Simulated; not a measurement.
## honeycomb SnTe bilayer, AB: gap against displacement field D/eps0, fitted and tested on a withheld row

System: honeycomb SnTe bilayer, AB, 2 Te and 2 Sn in the cell. Cell as run: a = 4.238, b = 4.238, c = 42.584 Å, angles 90.0, 90.0, 120.0°, 4 atoms. From the study “The honeycomb SnTe bilayer (AB) between two gates”.

Method: plane-wave DFT, PBE-D3(BJ), built-in PAW; response to a displacement field between two gates. The program's warnings: xc potential rough in thin density. Spin-orbit coupling is left out, which matters for the bands of elements this heavy.

The smaller of the gaps on the path and on the k-mesh, counted as 0 under 0.03 eV.

The table, with one value held back:

| displacement field D/eps0 (V/nm) | gap (eV) |
| --- | --- |
| 0 | 0.4515 |
| 0.54285 | ? |
| 1.0857 | 0.4687 |
| 2.1714 | 0.4862 |
| 4.3428 | 0.5212 |

Fit the rows given and predict the gap at displacement field D/eps0 = 0.54285 V/nm.

**Law.** A field shifts band edges to first order where they sit on different layers and to second order through mixing, so the gap is fitted as a parabola in the field. In symbols, E_g = c0 + c1 D + c2 D², with gap in eV.

**Fit.** Least squares on 4 rows gives c0 = 0.451475, c1 = 0.015881 and c2 = 4.0490e-5.

| displacement field D/eps0 (V/nm) | computed | fit | computed − fit |
| --- | --- | --- | --- |
| 0 | 0.4515 | 0.45148 | 0.00002 |
| 1.0857 | 0.4687 | 0.46876 | -0.00006 |
| 2.1714 | 0.4862 | 0.48615 | 0.00005 |
| 4.3428 | 0.5212 | 0.52121 | -0.00001 |

The linear term is 0.0159 eV per V/nm and the quadratic one 4.1e-5 eV per (V/nm)².

**Prediction.** At displacement field D/eps0 = 0.54285 V/nm the law predicts 0.46011 eV. The computed value is 0.4601 eV, within one unit of its last digit of the prediction. The row lies between fitted rows, so this is an interpolation.

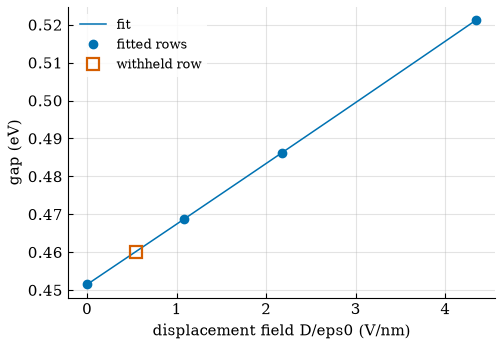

The rows, the fitted law and the withheld row.

Measured cost of this study's runs, whether or not they are used above (PBE-D3(BJ), SnTe, 4 atoms, k-mesh 42×42×1, cutoff 420 eV), all on 4 threads of Arm Neoverse V1, shared host:

| run | runs | wall time |
| --- | --- | --- |
| SCF, bands and DOS | 3 | 3 to 3.4 min each |
| SCF and bands | 2 | 3.2 to 3.3 min each |

[Hosts, paths, dates, database ids (printed as entryN), source tags and the programs' standing remarks are cut or masked in the printed files.]

[Maps of the electrostatic potential energy from the program leave out the sawtooth potential of an applied field or a dipole correction, so their vacuum need not be flat; planar profiles and work functions include it.]
